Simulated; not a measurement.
# CdF2 monolayer (1T): phonons and vibrational spectra, part 2 of 3

Aim: the vibrations of CdF2 monolayer (1T), their spectra, and whether the structure is stable.

DFT PBE, scalar-relativistic, plane waves, PAW.

So far. Step 4 (Tight relaxation): The largest force component left is 0.014 meV/Å, within the tolerances set.

**5. Linear response at the zone centre**

The zone centre comes first: it holds the modes that light can see, as far as symmetry allows. The response to a homogeneous field gives the Born charges and the dielectric tensor, and its change with displacement the Raman tensors.

Input file input.yaml:

```yaml
crystal:
  lattice:
    - [3.5531597788, 0.0, 0.0]
    - [-1.7765798894, 3.0771266321, 0.0]
    - [0.0, 0.0, 27.6]
  atoms:
    - { symbol: Cd, position: [0.0, 0.0, 0.3623188406] }
    - { symbol: F, position: [0.3333333333, 0.6666666667, 0.3983442834] }
    - { symbol: F, position: [0.6666666667, 0.3333333333, 0.3262933978] }
  periodic: [true, true, false]
kpoints:
  mp_grid: { grid: [12, 12, 1] }
hamiltonian:
  xc: pbe
scf:
  occupations: { method: fixed }
output:
  eigenvalues: true
phonons:
  method: dfpt
  dielectric: true
  raman: true
```

Launch:

```bash
dft run input.yaml --threads 4 --pin off --max-ram 14336MiB --backend cpu --events-out ev --progress --plain --runs-dir out
```

Numbers of over 12 decimals in the logs are rounded to 6 here.

What it wrote:

```text
Warning: phonons.dielectric: true without phonons.rigid_motions: the static dielectric tensor ε⁰ will be withheld (ε∞, Z* and the rows of modes are given); for a crystal or a slab, whose only rigid motions are the translations, set phonons.rigid_motions: translations
Warning: crystal.symmetry: narrowed to the stabiliser of the run's FFT grids — unitary ops 12 → 6. A phonons.method: dfpt run fills in the rows of the dynamical matrix that it does not solve by its symmetry operations, which is exact only for operations that map its FFT grids onto themselves: filled in by any other, the frequencies could depend on the order in which like atoms are typed, or, by more than the grids' own error, on where the crystal sits among the grids' points. Excluded: 6 operations. The run can therefore solve more perturbations, solve them on more k-points, or both, and cost more. [rest of the remark cut]
[...]
Crystal: 3 atoms, lattice volume = 301.765 Å³
Basis set: ecut = 420 eV, 5811 PW (Γ), exchange–correlation on 48×48×384 points (8 copies of the dense FFT grid, shifted against one another)
Bands: 21, of which v1, the nominal top of the filled ones, is band 17 counted from 1 (16 counted from 0)
Symmetry: 12 space group operations
k-points: 43 of 144 (irreducible under 2 space group operations, time reversal used)
[...]
SCF iter   1: F=—  HF=-9871.955708 eV  |F-HF|=—  |Δ(HF+E_count)|=         —  Δρ=5.32e-4  dr2=4.17e-3  ethr=1.77e-3  ⟨swp⟩=6.5  Hψ=4431  notcnv=0  defer=74
[...]
SCF iter   8: F=-9871.956282 eV  HF=-9871.956282 eV  |F-HF|=2.56e-10  |Δ(HF+E_count)|=   1.39e-9  Δρ=1.76e-7  dr2=3.67e-11  ethr=1.00e-12  ⟨swp⟩=20.4  Hψ=9436  notcnv=0
SCF 1 converged in 8 iterations: F = -9871.956282 eV  dr2 = 3.67e-11
[...]
DFPT response loops at Γ: preconditioner auto → none (the input reference at scf.mixing.eps_inf says where Resta's filter doesn't serve); β = 0.50; Broyden in place of MSR1
── the response to a field inside a basis, on 12×12×1 k-points: an SCF that follows is theirs, and a resumed run solves both again ──
Bands: 18, of which v1, the nominal top of the filled ones, is band 17 counted from 1 (16 counted from 0)
k-points: 42 of 144 (irreducible under 2 space group operations, time reversal used)
[...]
Eigensolver: Dense (42 Hₖ)
SCF iter   1: F=—  HF=-9871.949611 eV  |F-HF|=—  |Δ(HF+E_count)|=         —  Δρ=2.13e-4  dr2=2.50e-5  ethr=1.00e-1
[...]
SCF iter   6: F=-9871.949616 eV  HF=-9871.949616 eV  |F-HF|=3.64e-11  |Δ(HF+E_count)|=  1.26e-10  Δρ=1.50e-7  dr2=2.20e-11  ethr=8.51e-12
SCF 1 converged in 6 iterations: F = -9871.949616 eV  dr2 = 2.20e-11
[...]
SCF converged after 8 iterations
Free energy (F): -9871.956282 eV
[...]
Internal energy: -9871.956282 eV  (E = F + TS)
E sigma→0 (E₀):  -9871.956282 eV
Fermi energy:    -8.792111 eV
[...]
--- Band table (eV; the first three rows and the last of 43) ---
  k-point 0: bands = [... 13 lower, -9.9415, -9.5933, -8.7921, -8.7921, -4.9213, -1.5252 (-1.5252°), -0.0945, 0.2040]
  k-point 1: bands = [... 13 lower, -9.9133, -9.5643, -8.8848, -8.8078, -4.7270, -1.3908 (-1.3908°), 0.0085, 0.3186]
  k-point 2: bands = [... 13 lower, -9.9567, -9.4918, -9.1125, -8.8370, -4.1963, -1.0137 (-1.0137°), 0.3151, 0.6592]
  k-point 42: bands = [... 13 lower, -10.4721, -9.9052, -9.0947, -9.0108, -1.6048, 1.2541 (1.2541°), 1.6888, 2.8743]
  ° read free of the cell's end (the report's vacuum.weakly_bound_levels)
--- Phonons (Γ-DFPT): 6 representative perturbations + reference, on 43 of 144 k-points (Σ response iterations 25) ---
  ASR residual: 1.096e-4 → 0.000e0 eV/Å²; symmetrization residual: 4.729e-5 eV/Å²
  The last average, over the group as it would stand without the narrowing to the FFT grids, took up to 1.257e-6 eV/Å² of the zone centre's force constants
  ASR residual per site (eV/Å²): 2.24e-5 1.10e-4 1.04e-4
  Γ frequencies (cm⁻¹): 0.00 0.00 0.00 228.43 228.43 252.48 252.48 287.38 303.89
  ε∞ (high-frequency dielectric tensor):
        1.269409    -0.000000     0.000000
       -0.000000     1.269409    -0.000000
        0.000000    -0.000000     1.084858
  α∞ (the layer's polarisability for a field applied outside it; Å, Gaussian; ε∞ is over the cell's 27.600 Å):
        0.591713    -0.000000     0.000000
       -0.000000     0.591713    -0.000000
        0.000000    -0.000000     0.186378
  ε⁰ (static dielectric tensor): not given — the deck does not say what the cell's rigid motions are, and on a molecule in a box or a wire the rigid rotations would enter the sum over the modes at Γ. For a crystal or a slab, whose only rigid motions are the translations, set phonons.rigid_motions: translations.
  Born effective charges Z* (e; rows j = field, columns β = displacement):
    site 0:
         2.56840    0.00000   -0.00000
         0.00000    2.56840    0.00000
         0.00000   -0.00000    0.74619
    site 1:
        -1.28420    0.00000    0.00000
         0.00000   -1.28420   -0.00000
        -0.00000    0.00000   -0.37310
    site 2:
        -1.28420   -0.00000    0.00000
        -0.00000   -1.28420   -0.00000
         0.00000    0.00000   -0.37310
  Z* charge neutrality: 2.074e-5 e pre-enforcement
  k-mesh period / interband length: 27.6 Å / 0.69 Å = 39.89 at k = (0.0000, 0.0000, 0.0000), direct gap 3.871 eV — 14 or more, which is no proof of convergence; an axis of the mesh has one division: compare the results on two meshes, or along an axis of vacuum in a longer cell
  Raman tensors (in the event stream and the table raman_tensors.tsv): an entry may err by 8.8e-3 Å², one of the second-order susceptibility by 3.6e-21 pm/V (basis, points and sum rule); their sum over the sites missed zero by 4.441e-16 Å² ahead of its enforcement
  optical modes at Γ without the LO–TO term, one row a degenerate level:
      ω (cm⁻¹)  modes    IR ((D/Å)²/amu)  static Raman (Å⁴/amu)  depolarisation
        228.43      2             0.0000                 3.4497           0.750
        252.48      2            10.7184                 0.0000               —
        287.38      1             0.0000                 6.6147           0.050
        303.89      1             0.4524                 0.0000               —
```

The job ended after 4.3 min (4 threads of Arm Neoverse V1, shared host; peak memory 2 GiB; 16 min of CPU time).

In the SCF lines HF is the Harris–Foulkes energy and dr2 the Hartree energy of the density residual, in eV; the loop may stop once dr2 is under the threshold and the program's other checks hold. Hψ counts applications of the Hamiltonian.

This step gave:

| Item | Value |
| --- | --- |
| sum-rule residual before enforcement | 1.10e-4 eV/Å² |
| miss of the charge sum rule | 2.07e-5 e |
| point group | -3m |
| highest optical mode at the zone centre (no LO-TO term) | 303.9 cm⁻¹ |
| lowest optical zone-centre mode | 228.4 cm⁻¹ |
| largest Born charge (third of the trace) | 1.961 e |

Without the LO-TO term. Patterns of degenerate modes are one choice out of their space. Modes at Γ, with each element's share of the kinetic energy:

| mode | frequency (cm⁻¹) | symmetry | Cd % | F % |
| --- | --- | --- | --- | --- |
| 1 | 0.0 | acoustic | 75 | 25 |
| 2 | 0.0 | acoustic | 75 | 25 |
| 3 | 0.0 | acoustic | 75 | 25 |
| 4 | 228.4 | Eg | 0 | 100 |
| 5 | 228.4 | Eg | 0 | 100 |
| 6 | 252.5 | Eu | 25 | 75 |
| 7 | 252.5 | Eu | 25 | 75 |
| 8 | 287.4 | A1g | 0 | 100 |
| 9 | 303.9 | A2u | 25 | 75 |

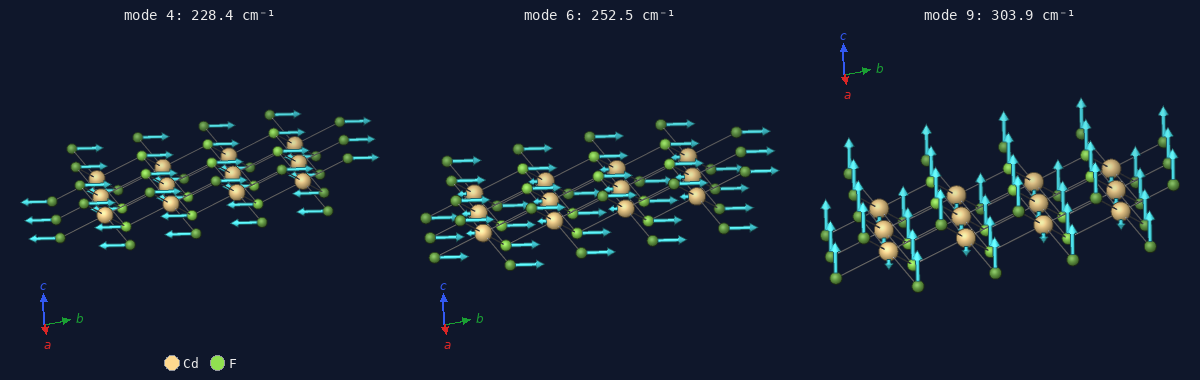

Displacement patterns of modes 4, 6 and 9 at Γ; arrows are exaggerated. 2×3×1 cells are drawn. Some periodic images of atoms are drawn too.

High-frequency dielectric tensor, averaged over the cell of height 27.6 Å or as lengthened by the program, vacuum included. Tensor:

|  | x | y | z |
| --- | --- | --- | --- |
| x | 1.269 | 0 | 0 |
| y | 0 | 1.269 | 0 |
| z | 0 | 0 | 1.085 |

Born charge (rows field, columns displacement) (e), principal values of the symmetric part by kind of site:

| atom | atoms with these values | low | middle | high | mean |
| --- | --- | --- | --- | --- | --- |
| Cd1 | 1 | 0.75 | 2.57 | 2.57 | 1.96 |
| F2 | 2 | -1.28 | -1.28 | -0.37 | -0.98 |

In full for Cd1:

```
2.57 0.00 0.00
0.00 2.57 0.00
0.00 0.00 0.75
```

Transverse modes. Lines of the infrared spectrum (strongest = 100):

| position (cm⁻¹) | label | relative intensity |
| --- | --- | --- |
| 228 | Eg | 0.0 |
| 252 | Eu | 100 |
| 287 | A1g | 0.0 |
| 304 | A2u | 4.2 |

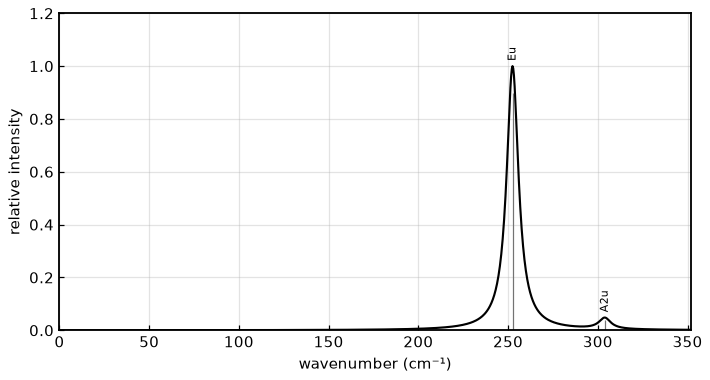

The infrared spectrum, broadened with Lorentzians of width 8 cm⁻¹; bars mark the lines.

Activity x (w_L - w)^4 (n + 1)/w, 532 nm, 300 K. Lines of the Raman spectrum (strongest = 100):

| position (cm⁻¹) | label | relative intensity |
| --- | --- | --- |
| 228 | Eg | 75 |
| 252 | Eu | 0.0 |
| 287 | A1g | 100 |
| 304 | A2u | 0.0 |

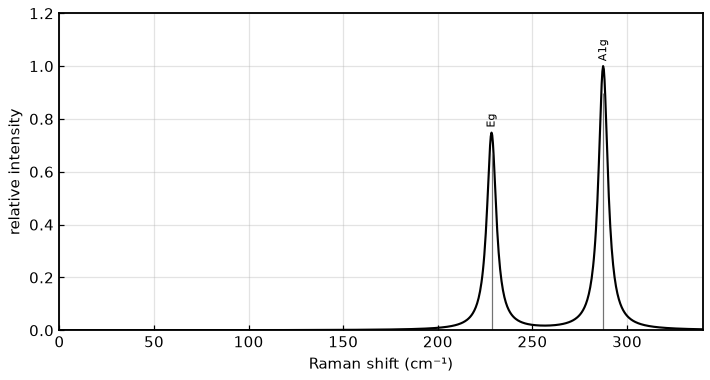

The Raman spectrum, broadened with Lorentzians of width 6 cm⁻¹; bars mark the lines.

Before it was imposed, the acoustic sum rule was missed by 1.1e-4 eV/Å² and the charge sum rule by 2.1e-5 e. Small misses are needed for a sound result but don't prove that mesh and cutoff are converged. The lowest optical mode is real, 228 cm⁻¹.

**6. Phonons on a q mesh**

Stability and thermal properties need the whole zone. Linear response on a 6×6×1 q mesh gives force constants as far as a supercell of that size would, and the tensors from the zone-centre run are typed in so that the long-range dipole term is interpolated apart.

input.yaml, the sections that differ from step 5:

```yaml
phonons:
  method: dfpt
  qmesh: [6, 6, 1]
  temperatures: { t_max: 1000, t_step: 50 }
  qpath:
    path:
      - [0.0, 0.0, 0.0]
      - [0.5, 0.0, 0.0]
      - [0.33333333, 0.33333333, 0.0]
      - [0.0, 0.0, 0.0]
    npoints: 10
  isolated: true
  non_analytic_term:
    high_frequency_dielectric_tensor: [[1.2694, 0.0, 0.0], [0.0, 1.2694, 0.0], [0.0, 0.0, 1.0849]]
    born_effective_charges:
      - { species: Cd, tensor: [[2.5684, 0.0, 0.0], [0.0, 2.5684, 0.0], [0.0, 0.0, 0.7462]] }
      - { species: F, tensor: [[-1.2842, 0.0, 0.0], [0.0, -1.2842, 0.0], [0.0, 0.0, -0.3731]] }
      - { species: F, tensor: [[-1.2842, 0.0, 0.0], [0.0, -1.2842, 0.0], [0.0, 0.0, -0.3731]] }
    source: "zone-centre run at this cell"
# crystal, kpoints, hamiltonian, scf, output: as in step 5
```

What it wrote:

```text
Warning: phonons: the dynamical matrix that this run interpolates holds no multipole term above the dipole-dipole one, and a site of this crystal is no centre of inversion, so its interpolated transverse optical and acoustic branches and sound speeds can stay off near Gamma, and the density of states and the thermodynamics with them. What a run solves at a wave vector of phonons.qpoints, Gamma apart, where the deck admits one, is free of this, and under fd what a larger phonons.supercell samples
[...]
Crystal: 3 atoms, lattice volume = 301.765 Å³
Basis set: ecut = 420 eV, 5811 PW (Γ), exchange–correlation on 48×48×384 points (8 copies of the dense FFT grid, shifted against one another)
Bands: 21, of which v1, the nominal top of the filled ones, is band 17 counted from 1 (16 counted from 0)
Symmetry: 12 space group operations
k-points: 19 of 144 (irreducible under 6 space group operations, time reversal used)
[...]
SCF iter   1: F=—  HF=-9871.955376 eV  |F-HF|=—  |Δ(HF+E_count)|=         —  Δρ=5.40e-4  dr2=4.21e-3  ethr=1.77e-3  ⟨swp⟩=6.3  Hψ=1944  notcnv=0  defer=32
[...]
SCF iter  10: F=-9871.956282 eV  HF=-9871.956282 eV  |F-HF|=2.00e-11  |Δ(HF+E_count)|=  1.46e-11  Δρ=2.79e-9  dr2=1.36e-14  ethr=1.00e-12  ⟨swp⟩=7.4  Hψ=2001  notcnv=0
SCF 1 converged in 10 iterations: F = -9871.956282 eV  dr2 = 1.36e-14
[...]
NSCF: frozen V_eff on 19 k-points
[...]
DFPT response loops at q = (0, 0, 0) (fractional): preconditioner auto → none (the input reference at scf.mixing.eps_inf says where Resta's filter doesn't serve); β = 0.50; Broyden in place of MSR1
[...]
SCF converged after 10 iterations
Free energy (F): -9871.956282 eV
[...]
Internal energy: -9871.956282 eV  (E = F + TS)
E sigma→0 (E₀):  -9871.956282 eV
Fermi energy:    -8.792106 eV
[...]
--- Band table (eV; the first three rows and the last of 19) ---
  k-point 0: bands = [... 13 lower, -9.9415, -9.5933, -8.7921, -8.7921, -4.9213, -1.5252 (-1.5252°), -0.0940, 0.2046]
  k-point 1: bands = [... 13 lower, -9.9133, -9.5643, -8.8848, -8.8078, -4.7270, -1.3908 (-1.3908°), 0.0091, 0.3192]
  k-point 2: bands = [... 13 lower, -9.9567, -9.4918, -9.1125, -8.8370, -4.1963, -1.0136 (-1.0136°), 0.3157, 0.6597]
  k-point 18: bands = [... 13 lower, -10.5235, -10.2454, -9.0481, -9.0481, -0.9961, 2.0902, 2.3039, 2.3039]
  ° read free of the cell's end (the report's vacuum.weakly_bound_levels)
--- Phonons (Γ-DFPT): 6 representative perturbations + reference (Σ response iterations 22) ---
  ASR residual: 1.195e-5 → 0.000e0 eV/Å²; symmetrization residual: 9.103e-6 eV/Å²
[...]
ASR residual per site (eV/Å²): 1.19e-5 8.78e-6 8.52e-6
  Γ frequencies (cm⁻¹): 0.00 0.00 0.00 228.43 228.43 252.48 252.48 287.38 303.89
--- Phonons (arbitrary-q DFPT): 7 irreducible q on the 6×6×1 mesh ---
  q = [0.0000, 0.0000, 0.0000] (star 1, of the zone-centre solve; hermiticity 1.89e-6, symmetrization 4.71e-12, taken by the last average 4.42e-8): -0.00 -0.00 0.00 228.43 228.43 252.48 252.48 287.38 303.89
  q = [0.0000, 0.1667, 0.0000] (star 6, 9 solved perturbations on 78 of 144 k-point pairs; hermiticity 1.02e-6, symmetrization 4.88e-9, taken by the last average 9.32e-8): 13.40 42.71 75.19 211.89 234.06 271.16 274.31 284.56 355.03
[...]
q = [0.1667, 0.1667, 0.0000] (star 6, 6 solved perturbations in 666 linear systems a pass and spin channel, the states on 144 of 144 k-point pairs; hermiticity 1.16e-6, symmetrization 5.92e-11, taken by the last average 2.40e-7): 30.72 79.33 113.37 221.88 229.35 232.83 284.55 303.52 359.15
[...]
sum rule: each row above includes the acoustic sum rule's correction from the zone centre's row sums; it moved no ω² by more than (0.35 cm⁻¹)²
  mesh force constants: q→R imaginary residual 1.53e-18; ASR residual 1.195e-5 → 0.000e0 eV/Å²; symmetrization residual 7.105e-15 eV/Å²
  interpolated dispersion: 31 rows × 9 modes
  density of states and harmonic sums: on the 24×24×1 q-mesh, interpolated from the force constants of a 6×6×1 supercell (with the dipole–dipole term of supplied tensors)
  largest difference from the sums on the solved wave vectors: F 2.99e-2 eV, S 3.67e-5 and C_V 6.72e-6 eV/K
  zero-point energy: 0.115728 eV/cell   skipped modes (ω ≤ 0): 3   left out of the sums: 5.79e-4 of the cell's modes: C_V's classical limit lies that fraction below 3 k_B per atom; for a crystal, a wire or a layer, F and S can be off by more, and a phonons.interpolated_qmesh denser along its periods is the remedy for the sampling
```

It took 10 min on 4 threads; peak memory 2.1 GiB.

This step gave:

| Property | Result |
| --- | --- |
| sum-rule residual before enforcement | 1.19e-5 eV/Å² |
| lowest frequency on the path | 0 cm⁻¹ |
| highest frequency on the path or at a solved wavevector | 361.3 cm⁻¹ |
| mean frequency | 207.3 cm⁻¹ |
| lowest mode on the q mesh (acoustic modes at Γ apart) | 13.4 cm⁻¹ |
| zero-point energy per atom | 38.58 meV |
| heat capacity at 300 K | 22.60 J/(mol atoms K) |
| vibrational entropy at 300 K | 31.67 J/(mol atoms K) |
| edges of the widest gap between branches, on path and mesh | 150.5, 185 cm⁻¹ |

Frequencies (cm⁻¹) solved at each irreducible wavevector; negative means imaginary. Frequencies by wavevector, by row:

| q in reciprocal lattice units | star | mode 1 | mode 2 | mode 3 | mode 4 | mode 5 | mode 6 | mode 7 | mode 8 | mode 9 |
| --- | --- | --- | --- | --- | --- | --- | --- | --- | --- | --- |
| 0 0 0 | 1 | 0 | 0 | 0 | 228.4 | 228.4 | 252.5 | 252.5 | 287.4 | 303.9 |
| 0 0.1667 0 | 6 | 13.4 | 42.7 | 75.2 | 211.9 | 234.1 | 271.2 | 274.3 | 284.6 | 355 |
| 0 0.3333 0 | 6 | 37.2 | 76.8 | 130.7 | 193.3 | 228.3 | 255.5 | 292.2 | 295.7 | 359.7 |
| 0 -0.5 0 | 3 | 48.6 | 91 | 150.5 | 185 | 218.6 | 252.6 | 300.4 | 305.1 | 355.2 |
| 0.1667 0.1667 0 | 6 | 30.7 | 79.3 | 113.4 | 221.9 | 229.3 | 232.8 | 284.6 | 303.5 | 359.1 |
| 0.1667 0.3333 0 | 12 | 46.4 | 109 | 141.1 | 206 | 214.5 | 242.4 | 297.4 | 308.9 | 354.6 |
| 0.3333 0.3333 0 | 2 | 49.5 | 137.8 | 137.8 | 209.2 | 209.2 | 241.2 | 305.4 | 305.4 | 352.2 |

Interpolated from a 6×6×1 q mesh, with the LO-TO term (at Γ the limit along the path; where Γ stands inside the path, tables give the limit on arrival). Phonon branches along the path, in cm⁻¹:

| point | branch 1 | branch 2 | branch 3 | branch 4 | branch 5 | branch 6 | branch 7 | branch 8 | branch 9 |
| --- | --- | --- | --- | --- | --- | --- | --- | --- | --- |
| Γ | 0 | 0 | 0 | 228 | 228 | 252 | 252 | 287 | 304 |
| M | 49 | 91 | 150 | 185 | 218 | 253 | 300 | 305 | 355 |
| K | 49 | 138 | 138 | 209 | 209 | 241 | 306 | 306 | 352 |
| Γ | 0 | 0 | 0 | 228 | 228 | 252 | 252 | 287 | 304 |

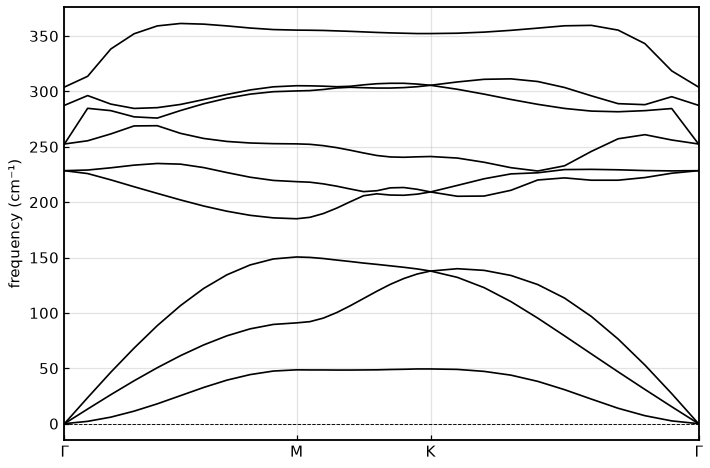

Phonon branches along the path.

(Part 2 of 3 ends here.)

[Logs are printed without paths, hosts, clocks, repeated set-up lines and the standing remarks that a program may print on its own settings, such as how far it seeks lower states.]

[Hosts, paths, dates, database ids (printed as entryN), source tags and the programs' standing remarks are cut or masked in the printed files.]
